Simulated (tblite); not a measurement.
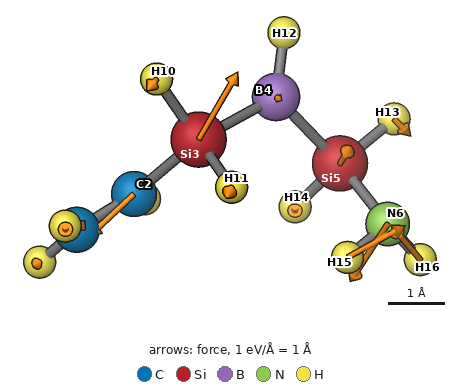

Starting geometry of C₂H₁₀BNSi₂ with the computed forces as orange arrows. A ball-and-stick model, seen at a tilt.

All numbers below come from GFN2-xTB geometry optimisation, gas phase in tblite. 

What follows when this structure is relaxed?

It isn't relaxed: the largest force vector, on the N atom, is 1.67 eV/Å. The final displacements have little in common with the starting forces (cosine between the two patterns 0.15). The energy falls by 0.412 eV in 184 geometry steps. The atom that moves furthest after the best rigid fit is an H atom (1.73 Å). Largest moves by element: H 1.73 Å, C 0.67 Å, N 0.45 Å, Si 0.26 Å, B 0.15 Å. Near-neighbour distances that change, for instance: C–Si 1.844 → 1.897 Å, N–Si 1.779 → 1.732 Å, H–N 1.047 → 1.007 Å, H–Si 1.466 → 1.490 Å. Bond angles that change, for instance: Si–N–H 107.1° → 119.4°, B–Si–H 108.8° → 118.3°, N–Si–H 109.5° → 101.9°. Among other motions, groups turn about C–Si by about 65°, B–Si by about 40°.

A run of the GFN2-xTB geometry optimisation behind this (16 atoms in its input) took 2 s of wall time on one thread of Arm Neoverse N1, with a peak memory of 0.18 GiB. The host was shared, so the time is rough.
